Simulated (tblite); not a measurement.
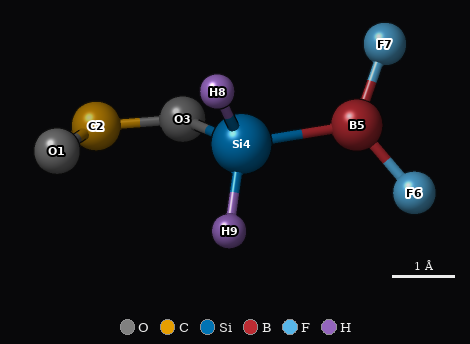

Figure 1. The input geometry (ball-and-stick view, seen at a tilt; atoms are numbered from 1 in the order of the input).

Geometry relaxation of CH2BF2O2Si (part 1 of 3)

The run: geometry relaxation of CH2BF2O2Si, multiplicity 2, SMILES O=[C]O[SiH2]B(F)F. Method and program: GFN2-xTB geometry optimisation, gas phase (tblite 0.8.0).

It belongs to a series of runs on one base structure; here: H removed from acyl C.

## Log
```
step      E/eV     max force
  0    -645.74388    6.433
  1    -646.47969    7.975
  2    -646.84226    2.898
  3    -646.95828    0.970
  4    -647.03590    0.790
  5    -647.07868    0.479
  6    -647.09036    0.340
  7    -647.10479    0.431
  8    -647.11574    0.442
  9    -647.12480    0.353
 10    -647.12935    0.207
 11    -647.13290    0.175
 12    -647.13610    0.165
 13    -647.13926    0.200
 14    -647.14150    0.140
 15    -647.14262    0.115
 16    -647.14349    0.090
 17    -647.14462    0.110
 18    -647.14583    0.137
 19    -647.14714    0.144
 20    -647.14862    0.143
 21    -647.15012    0.150
 22    -647.15174    0.144
 23    -647.15350    0.130
 24    -647.15507    0.108
 25    -647.15643    0.121
 26    -647.15789    0.123
 27    -647.15950    0.177
 28    -647.16095    0.193
 29    -647.16200    0.135
 30    -647.16261    0.064
 31    -647.16285    0.038
 32    -647.16298    0.037
 33    -647.16312    0.051
 34    -647.16331    0.066
 35    -647.16352    0.053
 36    -647.16368    0.033
 37    -647.16374    0.025
 38    -647.16386    0.036
 39    -647.16398    0.046
 40    -647.16409    0.037
 41    -647.16415    0.020
 42    -647.16418    0.025
 43    -647.16423    0.032
 44    -647.16431    0.050
 45    -647.16442    0.058
 46    -647.16451    0.043
 47    -647.16455    0.018
 48    -647.16458    0.014
 49    -647.16459    0.017
 50    -647.16462    0.024
 51    -647.16466    0.029
 52    -647.16473    0.033
 53    -647.16485    0.039
 54    -647.16497    0.032
 55    -647.16507    0.035
 56    -647.16513    0.031
 57    -647.16520    0.028
 58    -647.16530    0.032
 59    -647.16540    0.028
 60    -647.16547    0.027
 61    -647.16553    0.031
 62    -647.16564    0.044
 63    -647.16588    0.076
 64    -647.16632    0.109
 65    -647.16691    0.108
 66    -647.16724    0.079
 67    -647.16623    0.489
 68    -647.16782    0.038
 69    -647.16795    0.032
 70    -647.16817    0.153
 71    -647.16832    0.107
 72    -647.16864    0.098
 73    -647.16873    0.067
 74    -647.16889    0.028
 75    -647.16893    0.080
 76    -647.16898    0.034
 77    -647.16903    0.022
 78    -647.16905    0.029
 79    -647.16906    0.011
 80    -647.16907    0.010
 81    -647.16907    0.007
```

## Trajectory as extended XYZ (Å, eV, eV/Å), 82 frames, from step=0 to step=81
```
9
Properties=species:S:1:pos:R:3:forces:R:3 step=0 energy=-645.74388
O    -2.9400   -0.6122   -0.2660    1.5240   5.0160  -2.6950
C    -2.4464    0.4293   -0.7869    2.3340  -4.8830   3.4780
O    -1.0706    0.7050   -0.6538   -3.0040  -0.8060  -0.2000
Si    0.0344   -0.3175    0.1917   -0.8970  -0.1650  -0.1320
B     1.8133    0.4402    0.1285    2.7580   1.7670  -0.6130
F     2.8883   -0.2990   -0.4927   -2.3410   2.2810   1.8220
F     2.0598    1.7584    0.6659    0.0890  -3.4020  -1.4310
H    -0.3782   -0.4376    1.6090   -0.1840  -0.0030  -0.2770
H     0.0529   -1.6605   -0.4209   -0.2790   0.1950   0.0470
9
Properties=species:S:1:pos:R:3:forces:R:3 step=1 energy=-646.47969
O    -2.9182   -0.5406   -0.3045   -3.8500  -5.6130   2.5430
C    -2.4130    0.3595   -0.7372    5.1990   5.6250  -2.2200
O    -1.1135    0.6935   -0.6567   -0.7890  -0.6530   0.1740
Si    0.0216   -0.3199    0.1898    0.2930   0.2850  -0.1310
B     1.8527    0.4655    0.1198    0.1120   0.4400  -0.4100
F     2.8548   -0.2664   -0.4667   -0.9880   1.6300   1.1160
F     2.0611    1.7098    0.6454    0.5930  -1.8190  -0.8590
H    -0.3808   -0.4377    1.6050   -0.2610  -0.0070  -0.2290
H     0.0489   -1.6577   -0.4203   -0.3090   0.1110   0.0160
9
Properties=species:S:1:pos:R:3:forces:R:3 step=2 energy=-646.84226
O    -2.9483   -0.5650   -0.2964    0.1810   1.1210  -0.6400
C    -2.3419    0.3849   -0.7364   -2.1350  -1.8360   0.6870
O    -1.1428    0.6810   -0.6562    2.0750   0.4140   0.1700
Si    0.0184   -0.3180    0.1875    0.9390   0.0010   0.1530
B     1.8731    0.4824    0.1112   -1.9660  -0.6340  -0.3920
F     2.8281   -0.2334   -0.4422    0.4940   0.6180   0.2910
F     2.0680    1.6669    0.6264    1.0010   0.1760  -0.0250
H    -0.3848   -0.4378    1.6007   -0.2750   0.0280  -0.2350
H     0.0437   -1.6552   -0.4198   -0.3150   0.1120  -0.0090
9
Properties=species:S:1:pos:R:3:forces:R:3 step=3 energy=-646.95828
O    -2.9529   -0.5658   -0.2969   -0.0330   0.6510  -0.4010
C    -2.3615    0.3779   -0.7360    0.2260  -0.7680   0.5480
O    -1.1176    0.6857   -0.6539    0.0860  -0.2870   0.1600
Si    0.0300   -0.3174    0.1892    0.3680   0.0170   0.0330
B     1.8486    0.4740    0.1072   -0.7900   0.0110  -0.2930
F     2.8351   -0.2275   -0.4399   -0.0180   0.7840   0.4660
F     2.0794    1.6708    0.6268    0.6820  -0.5140  -0.3010
H    -0.3879   -0.4375    1.5982   -0.2370   0.0140  -0.2100
H     0.0403   -1.6541   -0.4199   -0.2830   0.0920  -0.0020
9
Properties=species:S:1:pos:R:3:forces:R:3 step=4 energy=-647.03590
O    -2.9617   -0.5594   -0.3028   -0.4050  -0.1450  -0.0050
C    -2.3546    0.3653   -0.7259    0.7610   0.1900   0.0900
O    -1.1080    0.6807   -0.6497   -0.1560  -0.4020   0.1740
Si    0.0423   -0.3165    0.1902   -0.0040  -0.1070   0.0280
B     1.8250    0.4727    0.0982   -0.2440   0.2040  -0.2020
F     2.8336   -0.2041   -0.4258    0.0460   0.4580   0.2550
F     2.0991    1.6556    0.6181    0.4590  -0.2630  -0.1680
H    -0.3946   -0.4371    1.5923   -0.2100   0.0090  -0.1710
H     0.0324   -1.6514   -0.4199   -0.2480   0.0560  -0.0030
9
Properties=species:S:1:pos:R:3:forces:R:3 step=5 energy=-647.07868
O    -2.9772   -0.5553   -0.3087   -0.2520  -0.1350   0.0210
C    -2.3380    0.3556   -0.7147    0.3970   0.2630  -0.0290
O    -1.0989    0.6700   -0.6428   -0.1230  -0.3580   0.1540
Si    0.0518   -0.3188    0.1920   -0.2680  -0.2440   0.0590
B     1.8013    0.4759    0.0862    0.3200   0.3390  -0.1100
F     2.8336   -0.1759   -0.4092    0.1340   0.0450  -0.0130
F     2.1248    1.6390    0.6081    0.1930   0.1190   0.0260
H    -0.4045   -0.4365    1.5838   -0.1940  -0.0010  -0.0850
H     0.0206   -1.6479   -0.4200   -0.2070  -0.0270  -0.0230
9
Properties=species:S:1:pos:R:3:forces:R:3 step=6 energy=-647.09036
O    -2.9836   -0.5536   -0.3113   -0.1170   0.0020  -0.0300
C    -2.3308    0.3539   -0.7109    0.0020   0.0980  -0.0160
O    -1.0970    0.6624   -0.6387    0.0370  -0.2540   0.1280
Si    0.0504   -0.3233    0.1936   -0.0950  -0.1810   0.0610
B     1.8000    0.4817    0.0813    0.2450   0.2230  -0.0780
F     2.8358   -0.1681   -0.4052    0.1770  -0.0590  -0.0910
F     2.1345    1.6369    0.6061    0.1420   0.2680   0.0910
H    -0.4101   -0.4364    1.5804   -0.1990  -0.0100  -0.0210
H     0.0144   -1.6475   -0.4204   -0.1930  -0.0860  -0.0430
9
Properties=species:S:1:pos:R:3:forces:R:3 step=7 energy=-647.10479
O    -2.9935   -0.5504   -0.3156    0.0340   0.1650  -0.0920
C    -2.3239    0.3529   -0.7064   -0.4170  -0.1100   0.0110
O    -1.0928    0.6475   -0.6308    0.1760  -0.0850   0.0610
Si    0.0483   -0.3324    0.1969    0.2020  -0.0630   0.0560
B     1.8023    0.4930    0.0734    0.1940   0.0830  -0.0030
F     2.8430   -0.1599   -0.4025    0.1120  -0.0750  -0.1200
F     2.1500    1.6412    0.6060    0.0480   0.2720   0.0780
H    -0.4218   -0.4365    1.5759   -0.1910  -0.0270   0.0680
H     0.0021   -1.6493   -0.4220   -0.1590  -0.1590  -0.0600
9
Properties=species:S:1:pos:R:3:forces:R:3 step=8 energy=-647.11574
O    -3.0018   -0.5469   -0.3197    0.0460   0.1800  -0.0930
C    -2.3232    0.3530   -0.7038   -0.4200  -0.1380   0.0170
O    -1.0882    0.6330   -0.6231    0.1130   0.0200  -0.0080
Si    0.0499   -0.3410    0.2005    0.3660   0.0140   0.0490
B     1.8091    0.5044    0.0675    0.1100  -0.0310   0.0750
F     2.8506   -0.1546   -0.4027    0.0600  -0.0330  -0.1160
F     2.1630    1.6493    0.6070   -0.0090   0.1990   0.0260
H    -0.4349   -0.4372    1.5736   -0.1530  -0.0410   0.0990
H    -0.0108   -1.6539   -0.4245   -0.1130  -0.1690  -0.0480
9
Properties=species:S:1:pos:R:3:forces:R:3 step=9 energy=-647.12480
O    -3.0103   -0.5428   -0.3240   -0.0270   0.1210  -0.0690
C    -2.3264    0.3540   -0.7022   -0.1750  -0.0930   0.0280
O    -1.0845    0.6189   -0.6162   -0.0330   0.0840  -0.0690
Si    0.0572   -0.3493    0.2048    0.3490   0.0300   0.0460
B     1.8191    0.5152    0.0638    0.0500  -0.1000   0.1470
F     2.8590   -0.1505   -0.4054    0.0140   0.0450  -0.0900
F     2.1746    1.6605    0.6083   -0.0460   0.0690  -0.0530
H    -0.4500   -0.4387    1.5733   -0.0810  -0.0480   0.0630
H    -0.0251   -1.6613   -0.4275   -0.0520  -0.1090  -0.0030
9
Properties=species:S:1:pos:R:3:forces:R:3 step=10 energy=-647.12935
O    -3.0159   -0.5399   -0.3268   -0.0990   0.0620  -0.0470
C    -2.3292    0.3546   -0.7015    0.0300  -0.0480   0.0360
O    -1.0843    0.6128   -0.6139   -0.0870   0.0840  -0.0760
Si    0.0662   -0.3533    0.2079    0.2030   0.0040   0.0420
B     1.8261    0.5194    0.0649    0.0200  -0.1110   0.1650
F     2.8635   -0.1480   -0.4087    0.0160   0.0840  -0.0730
F     2.1793    1.6675    0.6080   -0.0480   0.0020  -0.0870
H    -0.4590   -0.4403    1.5741   -0.0240  -0.0450   0.0030
H    -0.0332   -1.6669   -0.4290   -0.0100  -0.0330   0.0370
9
Properties=species:S:1:pos:R:3:forces:R:3 step=11 energy=-647.13290
O    -3.0220   -0.5369   -0.3296   -0.1320   0.0360  -0.0360
C    -2.3305    0.3543   -0.7005    0.1450  -0.0280   0.0430
O    -1.0857    0.6105   -0.6138   -0.0790   0.0530  -0.0520
Si    0.0763   -0.3561    0.2108    0.0180  -0.0340   0.0370
B     1.8315    0.5200    0.0691    0.0190  -0.0940   0.1460
F     2.8671   -0.1446   -0.4126    0.0320   0.0940  -0.0640
F     2.1815    1.6726    0.6060   -0.0430  -0.0240  -0.0910
H    -0.4656   -0.4424    1.5747    0.0180  -0.0380  -0.0520
H    -0.0389   -1.6714   -0.4292    0.0220   0.0360   0.0680
9
Properties=species:S:1:pos:R:3:forces:R:3 step=12 energy=-647.13610
O    -3.0297   -0.5334   -0.3328   -0.1180   0.0410  -0.0350
C    -2.3298    0.3529   -0.6986    0.1570  -0.0270   0.0420
O    -1.0878    0.6102   -0.6151   -0.0330   0.0090  -0.0140
Si    0.0857   -0.3588    0.2141   -0.1280  -0.0620   0.0330
B     1.8360    0.5179    0.0758    0.0280  -0.0700   0.1010
F     2.8705   -0.1397   -0.4173    0.0520   0.0800  -0.0610
F     2.1822    1.6762    0.6024   -0.0390  -0.0180  -0.0690
H    -0.4707   -0.4449    1.5742    0.0370  -0.0290  -0.0790
H    -0.0430   -1.6744   -0.4279    0.0440   0.0770   0.0800
9
Properties=species:S:1:pos:R:3:forces:R:3 step=13 energy=-647.13926
O    -3.0399   -0.5284   -0.3370   -0.0650   0.0680  -0.0380
C    -2.3270    0.3503   -0.6958    0.0820  -0.0350   0.0300
O    -1.0898    0.6103   -0.6166    0.0290  -0.0350   0.0270
Si    0.0938   -0.3626    0.2182   -0.1880  -0.0620   0.0270
B     1.8407    0.5139    0.0847    0.0310  -0.0460   0.0360
F     2.8752   -0.1328   -0.4233    0.0600   0.0540  -0.0540
F     2.1822    1.6797    0.5973   -0.0390  -0.0010  -0.0340
H    -0.4753   -0.4483    1.5722    0.0320  -0.0210  -0.0650
H    -0.0465   -1.6761   -0.4250    0.0560   0.0780   0.0710
9
Properties=species:S:1:pos:R:3:forces:R:3 step=14 energy=-647.14150
O    -3.0501   -0.5228   -0.3414   -0.0120   0.0820  -0.0360
C    -2.3236    0.3475   -0.6928   -0.0100  -0.0240   0.0030
O    -1.0906    0.6094   -0.6172    0.0700  -0.0620   0.0530
Si    0.0983   -0.3671    0.2224   -0.1370  -0.0240   0.0160
B     1.8454    0.5097    0.0928    0.0180  -0.0290  -0.0200
F     2.8805   -0.1254   -0.4294    0.0500   0.0320  -0.0420
F     2.1820    1.6829    0.5922   -0.0460   0.0020  -0.0050
H    -0.4794   -0.4516    1.5696    0.0090  -0.0170  -0.0150
H    -0.0489   -1.6766   -0.4213    0.0580   0.0390   0.0450
9
Properties=species:S:1:pos:R:3:forces:R:3 step=15 energy=-647.14262
O    -3.0567   -0.5184   -0.3445    0.0030   0.0640  -0.0220
C    -2.3216    0.3460   -0.6913   -0.0410   0.0140  -0.0260
O    -1.0898    0.6072   -0.6164    0.0710  -0.0690   0.0580
Si    0.0990   -0.3701    0.2252   -0.0520   0.0160   0.0080
B     1.8484    0.5071    0.0969   -0.0010  -0.0190  -0.0470
F     2.8845   -0.1204   -0.4336    0.0310   0.0220  -0.0310
F     2.1814    1.6848    0.5892   -0.0540  -0.0080   0.0060
H    -0.4821   -0.4538    1.5679   -0.0110  -0.0160   0.0320
H    -0.0496   -1.6765   -0.4186    0.0540  -0.0030   0.0220
9
Properties=species:S:1:pos:R:3:forces:R:3 step=16 energy=-647.14349
O    -3.0611   -0.5145   -0.3468    0.0000   0.0380  -0.0080
C    -2.3205    0.3457   -0.6909   -0.0350   0.0540  -0.0480
O    -1.0880    0.6040   -0.6144    0.0470  -0.0600   0.0480
Si    0.0980   -0.3718    0.2271    0.0230   0.0350   0.0070
B     1.8504    0.5053    0.0983   -0.0160  -0.0100  -0.0560
F     2.8878   -0.1166   -0.4369    0.0090   0.0190  -0.0200
F     2.1800    1.6858    0.5874   -0.0580  -0.0230   0.0080
H    -0.4841   -0.4556    1.5674   -0.0200  -0.0170   0.0620
H    -0.0491   -1.6765   -0.4163    0.0510  -0.0360   0.0080
9
Properties=species:S:1:pos:R:3:forces:R:3 step=17 energy=-647.14462
O    -3.0655   -0.5092   -0.3495   -0.0070   0.0110   0.0050
C    -2.3198    0.3469   -0.6918   -0.0090   0.0900  -0.0620
O    -1.0848    0.5989   -0.6109    0.0010  -0.0330   0.0220
Si    0.0960   -0.3728    0.2293    0.0970   0.0290   0.0160
B     1.8520    0.5031    0.0981   -0.0310   0.0050  -0.0590
F     2.8917   -0.1122   -0.4409   -0.0190   0.0180  -0.0060
F     2.1768    1.6860    0.5858   -0.0570  -0.0380   0.0060
H    -0.4863   -0.4579    1.5683   -0.0190  -0.0180   0.0820
H    -0.0466   -1.6769   -0.4135    0.0450  -0.0650  -0.0020
9
Properties=species:S:1:pos:R:3:forces:R:3 step=18 energy=-647.14583
O    -3.0693   -0.5032   -0.3522   -0.0110   0.0040   0.0060
C    -2.3196    0.3498   -0.6941    0.0200   0.0940  -0.0560
O    -1.0812    0.5931   -0.6068   -0.0470   0.0070  -0.0140
Si    0.0943   -0.3731    0.2317    0.1320  -0.0120   0.0360
B     1.8529    0.5007    0.0964   -0.0430   0.0220  -0.0550
F     2.8951   -0.1079   -0.4453   -0.0410   0.0180   0.0040
F     2.1713    1.6852    0.5845   -0.0440  -0.0400   0.0040
H    -0.4880   -0.4605    1.5710   -0.0060  -0.0170   0.0760
H    -0.0419   -1.6781   -0.4103    0.0400  -0.0750  -0.0020
9
Properties=species:S:1:pos:R:3:forces:R:3 step=19 energy=-647.14714
O    -3.0730   -0.4960   -0.3551   -0.0070   0.0220  -0.0050
C    -2.3196    0.3540   -0.6975    0.0400   0.0560  -0.0280
O    -1.0783    0.5877   -0.6030   -0.0710   0.0470  -0.0450
Si    0.0945   -0.3739    0.2350    0.1120  -0.0720   0.0550
B     1.8532    0.4979    0.0940   -0.0490   0.0400  -0.0490
F     2.8979   -0.1032   -0.4503   -0.0530   0.0140   0.0100
F     2.1638    1.6837    0.5832   -0.0220  -0.0250   0.0070
H    -0.4894   -0.4637    1.5752    0.0160  -0.0130   0.0490
H    -0.0355   -1.6805   -0.4067    0.0330  -0.0690   0.0070
9
Properties=species:S:1:pos:R:3:forces:R:3 step=20 energy=-647.14862
O    -3.0780   -0.4866   -0.3591    0.0020   0.0580  -0.0260
C    -2.3191    0.3591   -0.7016    0.0430  -0.0110   0.0150
O    -1.0762    0.5828   -0.5999   -0.0550   0.0730  -0.0600
Si    0.0973   -0.3765    0.2403    0.0400  -0.1240   0.0580
B     1.8530    0.4950    0.0911   -0.0470   0.0540  -0.0400
F     2.9004   -0.0973   -0.4564   -0.0540   0.0060   0.0070
F     2.1546    1.6819    0.5816    0.0040   0.0070   0.0160
H    -0.4907   -0.4679    1.5808    0.0410  -0.0070   0.0120
H    -0.0276   -1.6847   -0.4020    0.0260  -0.0550   0.0180
9
Properties=species:S:1:pos:R:3:forces:R:3 step=21 energy=-647.15012
O    -3.0843   -0.4755   -0.3640    0.0090   0.0890  -0.0450
C    -2.3175    0.3642   -0.7053    0.0300  -0.0730   0.0540
O    -1.0748    0.5790   -0.5976   -0.0030   0.0730  -0.0540
Si    0.1018   -0.3820    0.2472   -0.0450  -0.1380   0.0380
B     1.8520    0.4929    0.0878   -0.0410   0.0590  -0.0240
F     2.9024   -0.0901   -0.4630   -0.0480  -0.0080  -0.0040
F     2.1455    1.6806    0.5797    0.0220   0.0460   0.0260
H    -0.4920   -0.4726    1.5867    0.0590  -0.0010  -0.0160
H    -0.0195   -1.6904   -0.3966    0.0160  -0.0470   0.0250
9
Properties=species:S:1:pos:R:3:forces:R:3 step=22 energy=-647.15174
O    -3.0922   -0.4622   -0.3702    0.0160   0.1050  -0.0560
C    -2.3146    0.3689   -0.7083    0.0070  -0.1090   0.0760
O    -1.0731    0.5756   -0.5960    0.0560   0.0510  -0.0340
Si    0.1068   -0.3907    0.2554   -0.0990  -0.1050  -0.0010
B     1.8502    0.4920    0.0838   -0.0330   0.0510   0.0030
F     2.9038   -0.0818   -0.4702   -0.0470  -0.0190  -0.0180
F     2.1370    1.6802    0.5780    0.0290   0.0760   0.0320
H    -0.4931   -0.4779    1.5927    0.0660   0.0010  -0.0280
H    -0.0113   -1.6980   -0.3905    0.0040  -0.0510   0.0260
9
Properties=species:S:1:pos:R:3:forces:R:3 step=23 energy=-647.15350
O    -3.1019   -0.4463   -0.3779    0.0230   0.1000  -0.0550
C    -2.3100    0.3730   -0.7103   -0.0140  -0.1050   0.0750
O    -1.0704    0.5722   -0.5947    0.0970   0.0080  -0.0070
Si    0.1116   -0.4026    0.2647   -0.0990  -0.0350  -0.0490
B     1.8476    0.4925    0.0796   -0.0250   0.0340   0.0390
F     2.9046   -0.0722   -0.4785   -0.0560  -0.0230  -0.0290
F     2.1288    1.6813    0.5764    0.0220   0.0840   0.0280
H    -0.4938   -0.4839    1.5989    0.0610   0.0010  -0.0230
H    -0.0030   -1.7080   -0.3833   -0.0100  -0.0630   0.0220
9
Properties=species:S:1:pos:R:3:forces:R:3 step=24 energy=-647.15507
O    -3.1113   -0.4311   -0.3856    0.0230   0.0670  -0.0390
C    -2.3048    0.3759   -0.7110   -0.0140  -0.0540   0.0490
O    -1.0667    0.5691   -0.5939    0.0980  -0.0420   0.0170
Si    0.1150   -0.4143    0.2722   -0.0510   0.0360  -0.0840
B     1.8448    0.4941    0.0767   -0.0180   0.0150   0.0670
F     2.9038   -0.0637   -0.4863   -0.0720  -0.0150  -0.0310
F     2.1225    1.6841    0.5753    0.0070   0.0630   0.0140
H    -0.4935   -0.4893    1.6039    0.0480  -0.0020  -0.0120
H     0.0037   -1.7188   -0.3765   -0.0220  -0.0690   0.0180
9
Properties=species:S:1:pos:R:3:forces:R:3 step=25 energy=-647.15643
O    -3.1193   -0.4173   -0.3927    0.0170   0.0220  -0.0140
C    -2.2997    0.3780   -0.7107    0.0020   0.0200   0.0100
O    -1.0621    0.5658   -0.5932    0.0700  -0.0840   0.0310
Si    0.1171   -0.4241    0.2770    0.0080   0.0760  -0.0940
B     1.8421    0.4961    0.0758   -0.0120   0.0030   0.0790
F     2.9014   -0.0565   -0.4936   -0.0850  -0.0020  -0.0230
F     2.1174    1.6877    0.5746   -0.0070   0.0290   0.0000
H    -0.4922   -0.4940    1.6078    0.0360  -0.0060  -0.0060
H     0.0088   -1.7296   -0.3702   -0.0290  -0.0590   0.0180
9
Properties=species:S:1:pos:R:3:forces:R:3 step=26 energy=-647.15789
O    -3.1272   -0.4022   -0.4004    0.0110  -0.0260   0.0120
C    -2.2940    0.3809   -0.7105    0.0230   0.0970  -0.0320
O    -1.0558    0.5606   -0.5917    0.0240  -0.1110   0.0340
Si    0.1187   -0.4330    0.2802    0.0570   0.0780  -0.0760
B     1.8387    0.4982    0.0762   -0.0080  -0.0030   0.0760
F     2.8969   -0.0492   -0.5018   -0.0890   0.0130  -0.0120
F     2.1113    1.6919    0.5739   -0.0160  -0.0080  -0.0130
H    -0.4894   -0.4991    1.6119    0.0300  -0.0090  -0.0130
H     0.0143   -1.7421   -0.3630   -0.0320  -0.0310   0.0250
```

Run time: the GFN2-xTB geometry optimisation behind this (9 atoms in its input) took 0.38 s (wall time) on one thread of Intel Xeon Platinum 8581C, with a peak memory of 0.18 GiB. The host was shared, so the time is rough.
